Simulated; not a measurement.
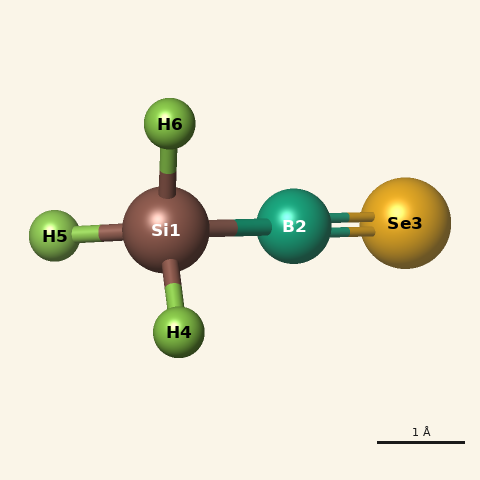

Atoms carry their numbers in the input. The computed structure is the end point of a PBE0-D4/def2-TZVP optimisation. No frequency run is at hand to confirm it as a minimum.

Give the bond lengths.

```tsv
bond	length (Å)	order
Si1–B2	1.985	single
Si1–H4	1.485	single
Si1–H5	1.485	single
Si1–H6	1.485	single
B2–Se3	1.733	double
```

Timing: the PBE0-D4/def2-TZVP relaxation behind this (6 atoms in its input) took 16 s of wall time on 2 threads of Arm Neoverse V2. The host was shared with other jobs. The program was a development build.
